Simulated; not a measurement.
## Electronic structure of HCN···CH2F2 (SMILES C#N.FCF) in real space

```xyz
8

C    -0.0642    0.0613   -2.1766
N     0.8911   -0.5664   -2.1000
H    -0.9566    0.6469   -2.2326
F     0.5891    1.0486    1.7899
C     0.0597   -0.0986    1.3122
F    -1.0842    0.2079    0.6459
H     0.7613   -0.5513    0.6083
H    -0.1960   -0.7484    2.1530
```

Geometry: PBE0-D4/def2-TZVP.

Theory: RKS PBE0-D4/def2-TZVPPD.

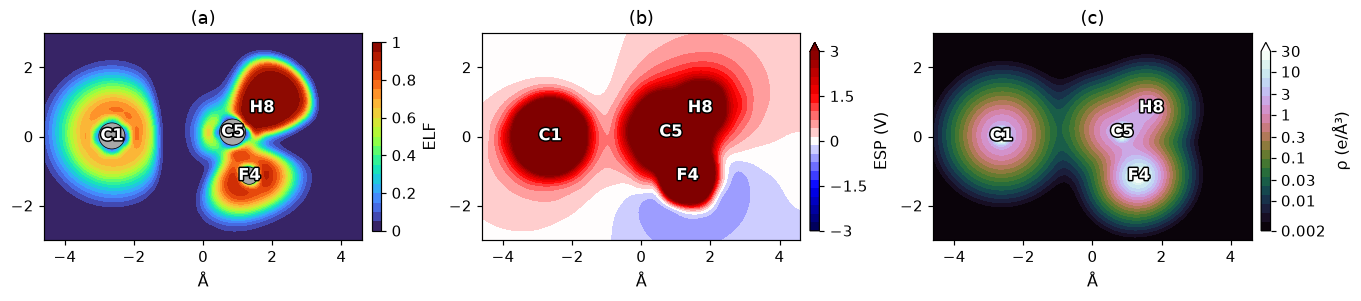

Figure 1. (a) electron localisation function; (b) electrostatic potential; (c) total electron density on the plane of atoms F4, C5 and H8. Grey discs cover the atomic cores in the ELF map.

Q: What does the map show?

A:
- The plane passes through C, F and H nuclei.
- C–F (1.35 Å): ρ at the midpoint is about 2.3 e/Å³, with its minimum of 1.8 e/Å³ about 0.5 Å from C; the ELF peaks at about 0.80 between the atoms: a polar covalent bond.
- C–H (1.09 Å): ρ is about 2.2 e/Å³ halfway; the ELF climbs to about 1 towards the hydrogen, as it does in any bond to H: a covalent bond by its length.
- The ELF also peaks beside F4, away from the bonds: lone-pair regions.
- Outside the dense part of the complex the potential is most negative (−0.7 V) near F4.

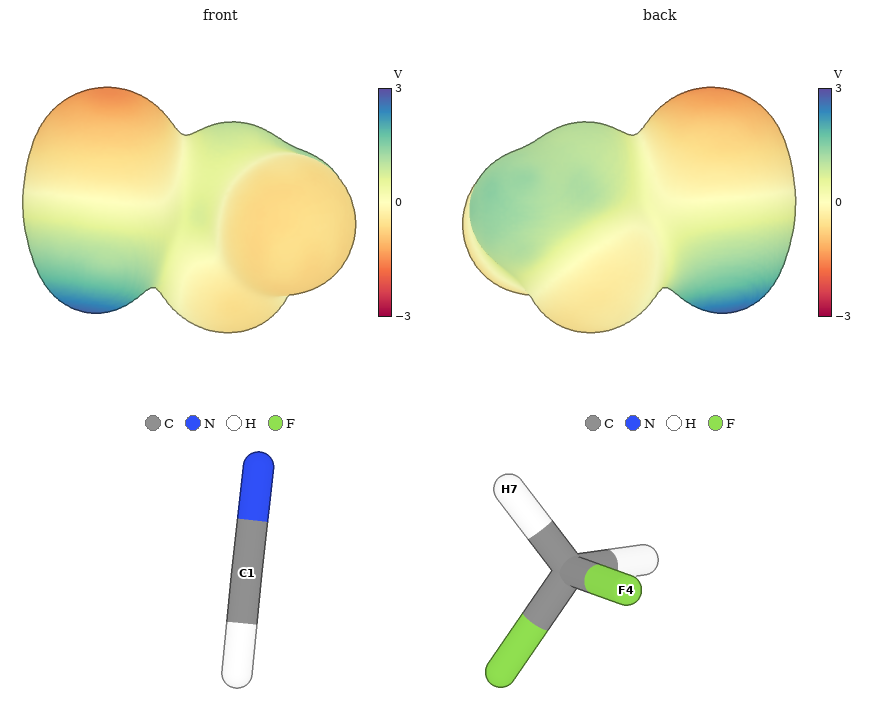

Figure 2. The electrostatic potential painted on the density surface at 0.002 e/bohr³, seen from the front and from behind; the colour scale runs from red (negative) to blue (positive). The bare structure is drawn below in the same view.

Q: Describe the electrostatic potential map.

A: The most negative region (about −1.4 V) lies over N2, the most positive (about +2.7 V) over H3. N2 is a likely acceptor of a hydrogen bond.

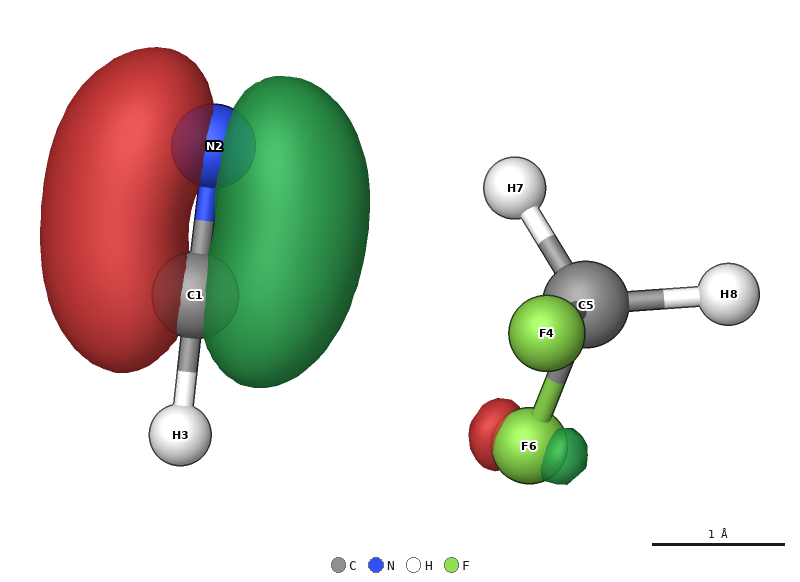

Figure 3. The HOMO−1 at ±0.2 Å⁻³ᐟ² (green and red are the two phases), seen at a tilt.

Q: Where does this orbital lie, and at what energy?

A: It lies mainly on N2 (about 50 %) and C1 (about 40 %); π-bonding across N2–C1. Its energy is −10.49 eV.

The PBE0-D4/def2-TZVPPD run behind this (8 atoms in its input) needed 4.3 s of wall time on 4 threads of Arm Neoverse V1. Command: `dft run in.yaml --threads 4 --pin off --events-out ev --progress --plain --max-ram 9574MiB`. The host was shared, so the time is rough. The program was a development build.
